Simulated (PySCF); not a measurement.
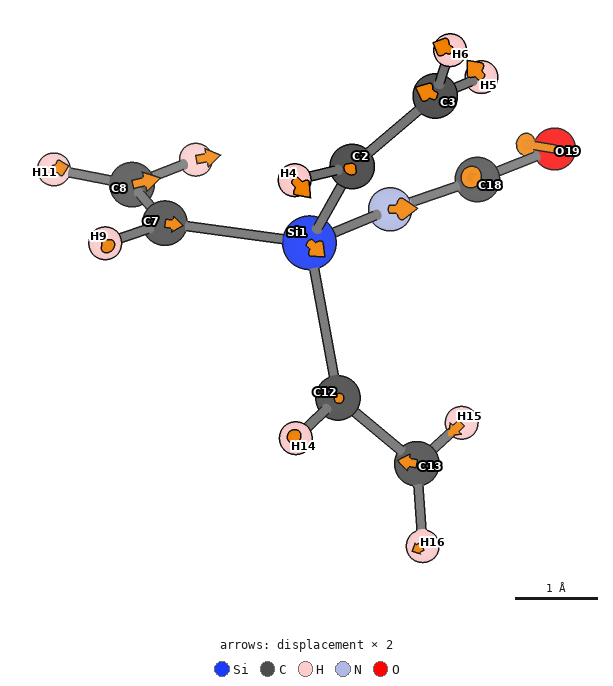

This is a relaxation of C7H9NOSi. The starting structure is drawn; orange arrows show the displacements, 2 times their true length. The two geometries are superimposed by the best rigid fit.

A ball-and-stick model, seen at a tilt.

The start comes from GFN2-xTB. Its atoms were then displaced at random by about 0.03 Å.

The calculation used PySCF 2.14.0, density-fitted response routines, PBE0-D3(BJ)/def2-SVP geometry optimisation, gas phase. 

> Which element moves most?

Oxygen: up to 0.47 Å, against 0.23 Å for carbon.

> What did the optimiser do to the structure, and how much energy did it gain?

The energy falls by 20.8 kcal/mol in 12 geometry steps. The O atom moves most after the best rigid fit: 0.47 Å. By element the largest moves are O 0.47 Å, C 0.23 Å, N 0.21 Å, H 0.17 Å, Si 0.16 Å. Near-neighbour distances that change, for instance: C–Si 1.966 → 1.866 Å, C–C 1.431 → 1.337 Å, C–H 1.003 → 1.096 Å, C–H 1.041 → 1.096 Å. Among the angles between lasting bonds that change: Si–N–C 151.7° → 173.9°, H–C–H 125.4° → 116.2°, N–C–O 171.9° → 179.5°.

Timing: the PBE0-D3(BJ)/def2-SVP geometry optimisation behind this (19 atoms in its input) took 1.9 min of wall time on 2 threads of AMD EPYC 9R45, with a peak memory of 0.89 GiB. The host was shared with other jobs, which can slow a run.
